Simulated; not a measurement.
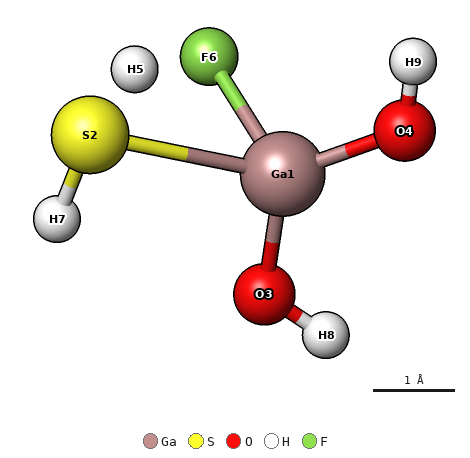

**Figure 1.** The starting structure (ball-and-stick view, seen at a tilt; atoms are numbered from 1 in the order of the input). Sticks mark near contacts.

**Geometry relaxation, with input and output: GaH4SO2F**

GaH4SO2F, computed with RKS BHLYP-D4/def2-SVP.

The input holds or restrains some coordinates. It belongs to a series of runs on one base structure; here: pulled along the bonds that form and break, towards end A. Figures and captions count atoms from 1; the log counts them from 0 in places.

Input file:
```yaml
crystal:
  periodic: [false, false, false]
  atoms:
    - { symbol: Ga, position_ang: [0.2978, -0.3473, 0.2586] }
    - { symbol: S, position_ang: [0.1275, 1.638, -1.4887] }
    - { symbol: O, position_ang: [-0.0937, 0.4288, 1.7677] }
    - { symbol: O, position_ang: [1.2662, -1.7826, 0.1222] }
    - { symbol: H, position_ang: [-1.2152, 0.4684, -1.2992] }
    - { symbol: F, position_ang: [-1.5654, -0.5431, -0.7517] }
    - { symbol: H, position_ang: [-0.3382, 2.3752, -0.483] }
    - { symbol: H, position_ang: [0.1146, -0.0167, 2.5886] }
    - { symbol: H, position_ang: [1.4062, -2.2208, -0.7144] }
basis:
  gaussian: { orbitals: def2-SVP }
hamiltonian:
  xc: { name: BHLYP }
  dispersion: d4
relax:
  f_tol: 0.15
  max_steps: 25
  restrain:
    - { distance: [0, 5], at: 3.09, k: 30.0 }
    - { distance: [4, 1], at: 2.66, k: 30.0 }
    - { distance: [0, 1], at: 2.27, k: 30.0 }
    - { distance: [4, 5], at: 0.88, k: 30.0 }
```

Run as:
```bash
dft run input.yaml --threads 2 --pin off --max-ram 3072MiB --backend cpu --events-out ev --progress --plain --runs-dir out
```

The program's output:
```
The last accepted step is kept in [file] (removed where the run ends without a failure and the disk answers)
Engine: dft, aarch64-unknown-linux-gnu
Functional definition: BHLYP
  parameter a = 0.5
  exchange = (1 - a)*b88_x + a*exact_x
  correlation = lyp_c
1148 factors; integrals over basis functions are off by at most 3.1e-4 eV
mean field evaluation 1: about -70064.1354 eV, gradient 6.8e1 eV
mean field evaluation 2: about -70058.9845 eV, gradient 8.8e1 eV
mean field evaluation 4: about -70072.0811 eV, gradient 2.0e0 eV
mean field evaluation 8: about -70072.1215 eV, gradient 2.0e-1 eV
mean field evaluation 16: about -70072.1216 eV, gradient 3.9e-5 eV
mean field -70072.12160365 eV, -2575.1029723443 hartree, gradient 3.9e-5 eV, S^2 0.000000; 0 other end points of the search recorded, 0 dependent functions left out
the calculation of the forces begins
reference -70072.12176767 eV, -2575.1029783717 hartree; 38, 38 occupied and 74, 74 virtual orbitals, 1148 factors
relax step   1: F+E_penalty+E_count = -70072.38433152 eV  Δ(F+E_penalty+E_count) = +0.000e0 eV  max|allowed force component| = 1.974e0 eV/Å  E_restraint = 28.92762256 eV  max|allowed force component, restraints' pulls added| = 2.633e1 eV/Å  Δτ_max = 0.0000 Å  (28 SCF iters, accepted)
  distance Ga 0 - F 5 = 2.1285 Å
  distance H 4 - S 1 = 1.7907 Å
  distance Ga 0 - S 1 = 2.6502 Å
  distance H 4 - F 5 = 1.2023 Å
these checks for a lower state are left out or cut short: starts, cluster_reference, orbital_swaps, neighbouring_geometries, increment
1148 factors; integrals over basis functions are off by at most 2.6e-4 eV
mean field -70072.31717171 eV, -2575.1101593380 hartree, gradient 2.6e-5 eV, S^2 0.000000; 0 other end points of the search recorded, 0 dependent functions left out
[... from here on the field's lines of each further geometry are left out, up to the last ...]
relax step   2: F+E_penalty+E_count = -70072.57761398 eV  Δ(F+E_penalty+E_count) = -1.933e-1 eV  max|allowed force component| = 2.656e0 eV/Å  E_restraint = 12.45152749 eV  max|allowed force component, restraints' pulls added| = 1.708e1 eV/Å  Δτ_max = 0.1948 Å  (37 SCF iters, accepted)
relax step   3: F+E_penalty+E_count = -70072.78710844 eV  Δ(F+E_penalty+E_count) = -2.095e-1 eV  max|allowed force component| = 2.094e0 eV/Å  E_restraint = 3.08970059 eV  max|allowed force component, restraints' pulls added| = 9.434e0 eV/Å  Δτ_max = 0.1948 Å  (31 SCF iters, accepted)
relax step   4: F+E_penalty+E_count = -70072.83435000 eV  Δ(F+E_penalty+E_count) = -4.724e-2 eV  max|allowed force component| = 3.141e0 eV/Å  E_restraint = 0.05492147 eV  max|allowed force component, restraints' pulls added| = 3.611e0 eV/Å  Δτ_max = 0.1941 Å  (32 SCF iters, accepted)
relax step   5: F+E_penalty+E_count = -70072.96609080 eV  Δ(F+E_penalty+E_count) = -1.317e-1 eV  max|allowed force component| = 1.289e0 eV/Å  E_restraint = 0.01224766 eV  max|allowed force component, restraints' pulls added| = 9.817e-1 eV/Å  Δτ_max = 0.1948 Å  (31 SCF iters, accepted)
relax step   6: F+E_penalty+E_count = -70073.02921931 eV  Δ(F+E_penalty+E_count) = -6.313e-2 eV  max|allowed force component| = 8.903e-1 eV/Å  E_restraint = 0.02781804 eV  max|allowed force component, restraints' pulls added| = 7.632e-1 eV/Å  Δτ_max = 0.2000 Å  (31 SCF iters, accepted)
relax step   7: F+E_penalty+E_count = -70072.98465723 eV  Δ(F+E_penalty+E_count) = +4.456e-2 eV  max|allowed force component| = 2.304e0 eV/Å  E_restraint = 0.12157438 eV  max|allowed force component, restraints' pulls added| = 4.651e0 eV/Å  Δτ_max = 0.1950 Å  (31 SCF iters, rejected (line search))
relax step   8: F+E_penalty+E_count = -70073.06127508 eV  Δ(F+E_penalty+E_count) = -3.206e-2 eV  max|allowed force component| = 5.658e-1 eV/Å  E_restraint = 0.01888280 eV  max|allowed force component, restraints' pulls added| = 1.962e-1 eV/Å  Δτ_max = 0.0974 Å  (31 SCF iters, accepted)
the calculation of the forces begins
reference -70072.80964436 eV, -2575.1282573739 hartree; 38, 38 occupied and 74, 74 virtual orbitals, 1148 factors
relax step   9: F+E_penalty+E_count = -70073.06421075 eV  Δ(F+E_penalty+E_count) = -2.936e-3 eV  max|allowed force component| = 7.083e-1 eV/Å  E_restraint = 0.01654915 eV  max|allowed force component, restraints' pulls added| = 4.444e-2 eV/Å  Δτ_max = 0.0653 Å  (32 SCF iters, accepted)
```

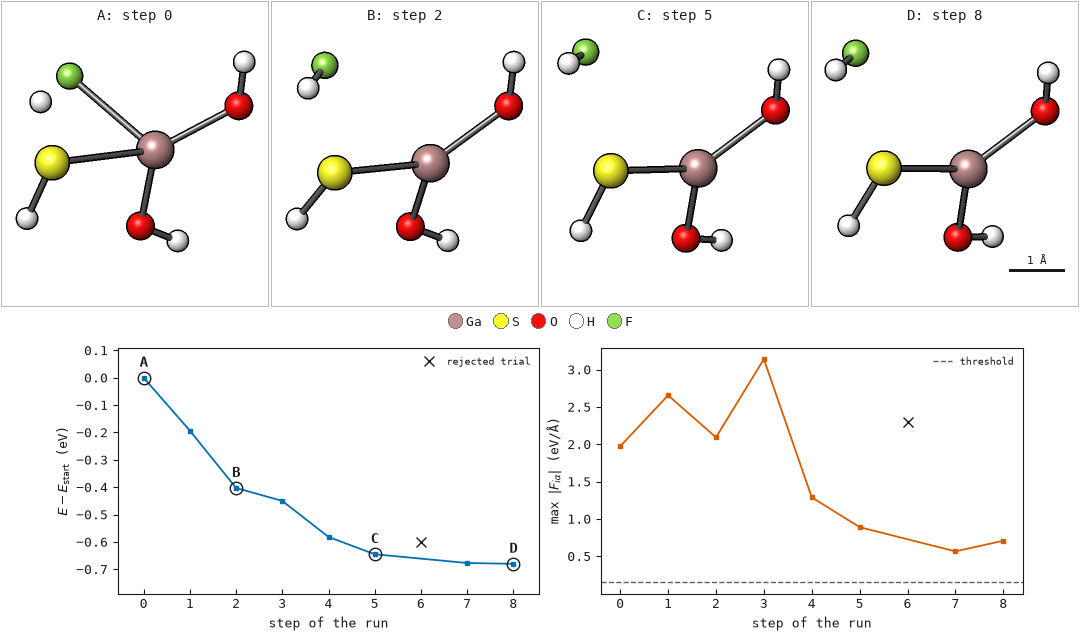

**Figure 2.** Frames of the restrained relaxation (ball-and-stick view, seen at a tilt) above the curves, on which the letters mark them (the first geometry is step 0 here and step 1 in the log).

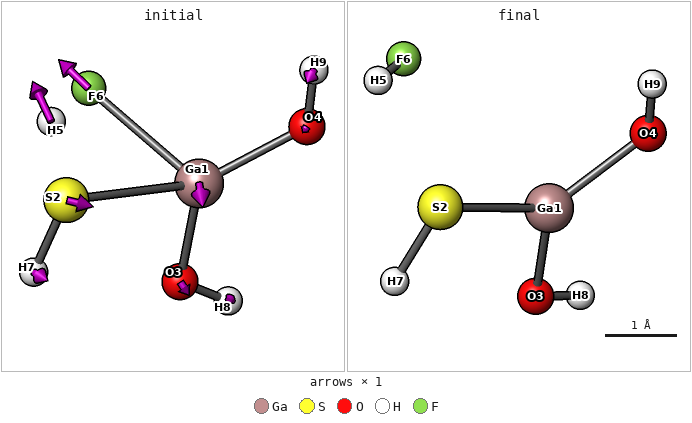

**Figure 3.** Before (left) and after (right) the restrained relaxation, at one scale (ball-and-stick view, seen at a tilt). The pink arrows give the displacements, at true length. After 8 geometry steps the energy has fallen by 0.680 eV. The largest force component goes from 2 to 0.71 eV/Å. The line search rejected the trial step at point 6 (counted from 0) and went back. H5 moves most after the best rigid fit: 0.73 Å. By element the largest moves are H 0.73 Å, F 0.63 Å, Ga 0.42 Å, S 0.41 Å, O 0.25 Å. Among the contacts that change: Ga1–F6 2.129 → 3.083 Å, Ga1–S2 2.650 → 2.252 Å, H5–F6 1.202 → 0.907 Å, Ga1–O3 1.742 → 1.762 Å. New bonds form: H5–F6 (1.20 → 0.91 Å). Among the angles that change: S2–Ga1–O3 102.9° → 115.9°, Ga1–S2–H7 86.5° → 92.3°, O3–Ga1–O4 124.2° → 119.8°. (Atoms are counted from 1 in the order of the input.)

```
  distance Ga 0 - F 5 = 3.0834 Å
  distance H 4 - S 1 = 2.6557 Å
  distance Ga 0 - S 1 = 2.2522 Å
  distance H 4 - F 5 = 0.9069 Å
1148 factors; integrals over basis functions are off by at most 3.2e-4 eV
mean field -70072.80948096 eV, -2575.1282513692 hartree, gradient 2.4e-5 eV, S^2 0.000000; 1 other end points of the search recorded, 0 dependent functions left out
the calculation of the forces begins
reference -70072.80964436 eV, -2575.1282573739 hartree; 38, 38 occupied and 74, 74 virtual orbitals, 1148 factors
Total energy: -70073.06437415 eV, -2575.1376185209 hartree
Atom 0 at     0.580678    -0.052886     0.344879 Å, force    -0.225178     0.367636    -0.464643 eV/Å
Atom 1 at     0.448692     1.467852    -1.311115 Å, force    -0.074755    -0.446001     0.397357 eV/Å
Atom 2 at     0.077966     0.499368     1.940253 Å, force     0.002286    -0.006984    -0.023659 eV/Å
Atom 3 at     1.258012    -1.666800     0.150474 Å, force     0.006443    -0.011477    -0.006178 eV/Å
Atom 4 at    -1.811083     0.086679    -1.507661 Å, force     0.377203     0.708334    -0.387260 eV/Å
Atom 5 at    -2.110431    -0.632885    -1.043876 Å, force    -0.093767    -0.602461     0.494385 eV/Å
Atom 6 at    -0.022682     2.411712    -0.480010 Å, force     0.003565    -0.007171    -0.003459 eV/Å
Atom 7 at     0.099722    -0.153311     2.636407 Å, force     0.000953    -0.001695    -0.004431 eV/Å
Atom 8 at     1.478925    -1.959829    -0.729251 Å, force     0.003250    -0.000181    -0.002112 eV/Å
Dipole moment:     0.137125     0.091837    -0.173560 e Å
```

Trajectory as extended XYZ (Å, eV, eV/Å), 9 frames, from step=1 to step=9:
```
9
Properties=species:S:1:pos:R:3:forces:R:3 step=1 energy=-70072.38433
Ga    0.2978   -0.3473    0.2586   -1.3542   1.1600  -1.5994
S     0.1275    1.6380   -1.4887   -0.4821  -1.9736   0.8493
O    -0.0937    0.4288    1.7677   -0.0603   0.2247   0.5696
O     1.2662   -1.7826    0.1222    0.3267  -0.4254  -0.2413
H    -1.2152    0.4684   -1.2992    0.1123  -1.1651   0.7349
F    -1.5654   -0.5431   -0.7517    1.5840   1.7612  -0.4112
H    -0.3382    2.3752   -0.4830   -0.0598   0.2848   0.2457
H     0.1146   -0.0167    2.5886   -0.0109   0.0291  -0.2103
H     1.4062   -2.2208   -0.7144   -0.0557   0.1042   0.0628
9
Properties=species:S:1:pos:R:3:forces:R:3 step=2 energy=-70072.57761
Ga    0.4449   -0.2448    0.2597   -0.6234   1.3312  -1.6135
S     0.2696    1.6590   -1.4302   -0.0816  -1.8720   1.2305
O    -0.0928    0.4354    1.7754   -0.0178   0.1983   0.3131
O     1.2697   -1.7842    0.1226    0.0507  -0.0417  -0.0476
H    -1.3549    0.3351   -1.2738   -0.9810  -2.4543   1.0060
F    -1.7174   -0.5428   -0.8473    1.6525   2.6563  -0.9476
H    -0.3388    2.3794   -0.4795    0.0544   0.1540   0.1155
H     0.1142   -0.0184    2.5882   -0.0245  -0.0938  -0.0308
H     1.4054   -2.2189   -0.7151   -0.0293   0.1221  -0.0256
9
Properties=species:S:1:pos:R:3:forces:R:3 step=3 energy=-70072.78711
Ga    0.6020   -0.1355    0.2608   -0.5205   0.7229  -1.1050
S     0.3994    1.6588   -1.3564   -0.0551  -1.4189   1.2560
O    -0.0926    0.4373    1.7770    0.2372   0.1031  -0.0214
O     1.2661   -1.7796    0.1225   -0.0914   0.5578   0.0511
H    -1.5048    0.2109   -1.2669    0.8717   2.0936  -1.1207
F    -1.8514   -0.5358   -0.9300   -0.6358  -1.9979   1.0686
H    -0.3365    2.3801   -0.4789    0.2577  -0.1341  -0.0870
H     0.1127   -0.0211    2.5874   -0.0411  -0.1340  -0.0316
H     1.4048   -2.2150   -0.7153   -0.0229   0.2075  -0.0100
9
Properties=species:S:1:pos:R:3:forces:R:3 step=4 energy=-70072.83435
Ga    0.7084   -0.0549    0.2713   -0.6668  -0.0863  -0.2916
S     0.5267    1.6064   -1.2534   -0.2670  -0.3918   0.4105
O    -0.0522    0.4581    1.7836    0.3341   0.0294   0.0786
O     1.2844   -1.7335    0.1268    0.0057   0.5274   0.0244
H    -1.6754    0.1520   -1.3384    1.4449   3.1406  -1.5967
F    -2.0049   -0.5703   -0.9856   -1.2008  -3.0476   1.5804
H    -0.3039    2.3548   -0.4753    0.4317  -0.3430  -0.1087
H     0.1107   -0.0386    2.5831   -0.0708  -0.0743  -0.1387
H     1.4060   -2.1740   -0.7119   -0.0109   0.2457   0.0418
9
Properties=species:S:1:pos:R:3:forces:R:3 step=5 energy=-70072.96609
Ga    0.5639   -0.0484    0.2755    0.1718   0.0626   0.0438
S     0.5042    1.5357   -1.3290   -0.7668  -0.1778   1.2893
O     0.0392    0.5050    1.8852    0.1391  -0.2811  -0.1984
O     1.3509   -1.6345    0.1533   -0.2489   0.1769  -0.0287
H    -1.7435    0.1197   -1.4590    0.4650   0.8707  -0.5075
F    -2.1511   -0.5975   -1.0880   -0.1518  -0.7132   0.5340
H    -0.1394    2.3081   -0.3820    0.4489  -0.2824  -0.7630
H     0.1539   -0.0972    2.6266   -0.0509   0.1789  -0.4191
H     1.4218   -2.0911   -0.6824   -0.0064   0.1655   0.0495
9
Properties=species:S:1:pos:R:3:forces:R:3 step=6 energy=-70073.02922
Ga    0.5864   -0.0557    0.3232   -0.2127   0.1721  -0.4474
S     0.3956    1.5188   -1.2755   -0.1872  -0.0499   0.8903
O     0.0980    0.5509    1.9086    0.0858  -0.0373  -0.1753
O     1.2401   -1.6937    0.1502   -0.0302   0.1359  -0.2931
H    -1.7622    0.0094   -1.6248    0.0885   0.1792   0.0713
F    -2.1080   -0.6307   -1.0640    0.1665  -0.0588   0.0696
H    -0.0366    2.4034   -0.3189    0.1866  -0.4519  -0.5893
H     0.1633   -0.0672    2.6296   -0.0145  -0.0885   0.1287
H     1.4232   -2.0355   -0.7284   -0.0828   0.1992   0.3452
9
Properties=species:S:1:pos:R:3:forces:R:3 step=7 energy=-70072.98466 accepted=F
Ga    0.5982   -0.0534    0.3200   -0.2114   0.1166  -0.3949
S     0.4379    1.5201   -1.2807   -0.3281  -0.1185   0.7125
O     0.0972    0.5392    1.9066    0.0540  -0.0248  -0.1248
O     1.2401   -1.6941    0.1535   -0.0413   0.2272   0.0043
H    -1.8253    0.1407   -1.4951   -0.3569  -2.1793   0.8888
F    -2.0335   -0.7346   -1.1388    0.6774   2.3040  -0.7778
H    -0.0728    2.4120   -0.3819    0.2505  -0.3594  -0.3814
H     0.1486   -0.0778    2.6314   -0.0087  -0.0610   0.0325
H     1.4095   -2.0521   -0.7148   -0.0355   0.0952   0.0407
9
Properties=species:S:1:pos:R:3:forces:R:3 step=8 energy=-70073.06128
Ga    0.5818   -0.0554    0.3363   -0.2083   0.3283  -0.4689
S     0.4328    1.4900   -1.2954   -0.0849  -0.4115   0.4750
O     0.0878    0.5213    1.9267    0.0211  -0.0243  -0.0371
O     1.2523   -1.6752    0.1461   -0.0143   0.0308  -0.0440
H    -1.7870    0.0546   -1.5492    0.3111   0.5658  -0.2851
F    -2.1100   -0.6355   -1.0520   -0.0335  -0.4471   0.4022
H    -0.0286    2.4005   -0.4159    0.0237  -0.0606  -0.1122
H     0.1196   -0.1143    2.6374   -0.0033  -0.0213   0.0141
H     1.4511   -1.9861   -0.7340   -0.0117   0.0399   0.0560
9
Properties=species:S:1:pos:R:3:forces:R:3 step=9 energy=-70073.06421
Ga    0.5807   -0.0529    0.3449   -0.2252   0.3676  -0.4646
S     0.4487    1.4679   -1.3111   -0.0748  -0.4460   0.3974
O     0.0780    0.4994    1.9403    0.0023  -0.0070  -0.0237
O     1.2580   -1.6668    0.1505    0.0064  -0.0115  -0.0062
H    -1.8111    0.0867   -1.5077    0.3772   0.7083  -0.3873
F    -2.1104   -0.6329   -1.0439   -0.0938  -0.6025   0.4944
H    -0.0227    2.4117   -0.4800    0.0036  -0.0072  -0.0035
H     0.0997   -0.1533    2.6364    0.0010  -0.0017  -0.0044
H     1.4789   -1.9598   -0.7293    0.0032  -0.0002  -0.0021
```

Key numbers:

| quantity | value |
| --- | --- |
| outcome | converged under the restraints of the input |
| total energy | −70073.0644 eV |
| mean-field energy | −70072.8096 eV |
| largest force (length of the vector) at the end, held atoms and coordinates included | 0.891 eV/Å |
| hardware | 2 threads of Arm Neoverse V1, 24 GiB of memory available, shared host |
| wall time | 35 s (CPU time 69 s) |
| peak memory | 0.28 GiB |
